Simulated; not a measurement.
Single-point calculation of C$_{3}$H$_{6}$S (charge +1)

C$_{3}$H$_{6}$S, charge +1, multiplicity 2, set up with UKS wB97M-V/def2-TZVPP.

The geometry comes from this level: PBE0-D4/def2-TZVP.

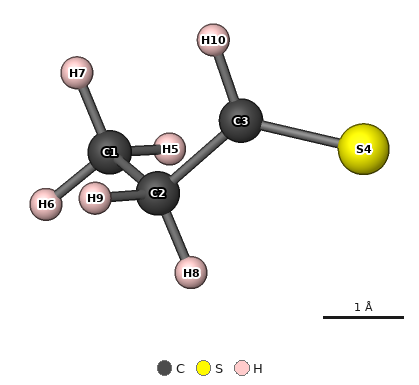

*The structure (ball-and-stick view, seen at a tilt; atoms are numbered from 1 in the order of the input).*

Bond lengths as drawn: C–C 1.49 to 1.53 Å, C–H 1.09 to 1.10 Å and C–S 1.61 Å.

The input:
```yaml
crystal:
  periodic: [false, false, false]
  atoms:
    - {symbol: C, position_ang: [-0.549076, 1.039380, 0.049973]}
    - {symbol: C, position_ang: [-0.206982, -0.406261, 0.405787]}
    - {symbol: C, position_ang: [0.943716, -0.905134, -0.391897]}
    - {symbol: S, position_ang: [0.935463, -2.157033, -1.401348]}
    - {symbol: H, position_ang: [-0.868198, 1.115947, -0.991260]}
    - {symbol: H, position_ang: [-1.359151, 1.406003, 0.682699]}
    - {symbol: H, position_ang: [0.311196, 1.698597, 0.189039]}
    - {symbol: H, position_ang: [-1.066392, -1.062758, 0.260307]}
    - {symbol: H, position_ang: [0.077499, -0.453067, 1.465774]}
    - {symbol: H, position_ang: [1.864926, -0.326875, -0.266174]}
basis:
  gaussian: {orbitals: def2-TZVPP, point_charges: [{charge: 0.50, position_ang: [5.000, -0.587, -0.824]}]}
total_charge: 1
magnetization: {spin_polarized: true, initial_magnetization: 1}
hamiltonian: {xc: {name: wB97M-V}, pseudopotentials: {relativity: none}}
kpoints: {mp_grid: {grid: [2, 2, 2]}}
```

Machine: 2 threads of AMD EPYC, 23 GiB of memory available, shared host.

Run as:
```bash
dft run in.yaml --threads 2 --pin off --events-out ev --progress --plain --max-ram 4352MiB
```

What the program printed:
```
Error: invalid value for `basis.gaussian`: such a run doesn't read kpoints; remove what it names
```

Outcome:

- outcome: refused by the program

The input was spoiled on purpose: key. The program refused the input: “invalid value for `basis.gaussian`: such a run doesn't read kpoints; remove what it names”

Run time: the run behind this (10 atoms in its input) lasted 0.05 s of wall time on 2 threads of AMD EPYC 7B13. The machine was shared with other jobs. The program was a development build.
